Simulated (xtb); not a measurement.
**C$_{2}$H$_{7}$BFNSi (charge +1): optimise calculation**

System: C$_{2}$H$_{7}$BFNSi, charge +1, multiplicity 2.
Method: GFN1-xTB, ddCOSMO solvent hexane (xtb 6.7.1).

The geometry was optimised with GFN2-xTB.

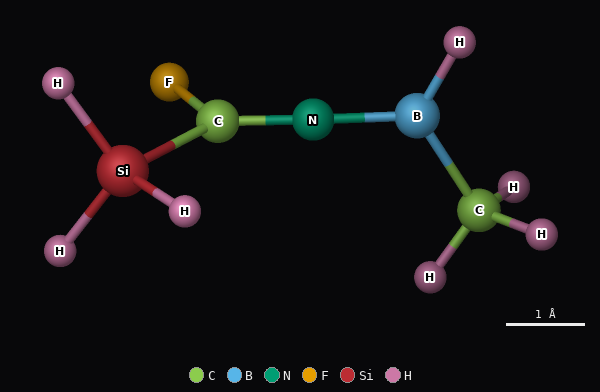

**Figure 1.** The structure as given in the input (ball-and-stick view, seen at a tilt).

Input (mol.json)
```
{
 "schema_name": "qcschema_molecule",
 "schema_version": 2,
 "symbols": [
  "C",
  "B",
  "N",
  "C",
  "F",
  "Si",
  "H",
  "H",
  "H",
  "H",
  "H",
  "H",
  "H"
 ],
 "geometry": [
  -3.21418414,
  2.30487817,
  -2.50144937,
  -1.62925572,
  2.49559878,
  0.04228262,
  -0.34426464,
  0.47204981,
  0.90545471,
  0.61067067,
  -1.46883876,
  1.76972096,
  -0.83587878,
  -2.93589929,
  3.3609176,
  3.90734891,
  -2.80884545,
  1.23822037,
  -5.21852594,
  2.48424719,
  -2.08186781,
  -2.73498172,
  3.83602876,
  -3.7833432,
  -2.94028346,
  0.52880962,
  -3.49275245,
  -1.47180563,
  4.3889853,
  1.18136796,
  3.58567784,
  -5.34569884,
  0.19115336,
  5.18007379,
  -1.09581061,
  -0.50743682,
  5.14396112,
  -2.92126714,
  3.70589466
 ],
 "molecular_charge": 1,
 "molecular_multiplicity": 2
}
```

Machine: 1 thread of Arm Neoverse N1, 98 GiB of memory available, shared host.

Command:
```bash
xtb mol.json --norestart --gfn 1 --opt --cosmo hexane > xtb.out
```

Output
```
* xtb version 6.7.1
########################################################################
[ERROR] Program stopped due to fatal error
-2- reading geometry input 'mol.json' failed
-1- JSON support not enabled
########################################################################
```

Standard error
```
ERROR STOP
Error termination. Backtrace:
abnormal termination of xtb
```

Outcome

- outcome: refused by the program

Diagnosis

The program refused the input.

Run time: the xtb run behind this (13 atoms in its input) lasted 0.03 s of wall time on one thread of Arm Neoverse N1. The machine was shared with other jobs.
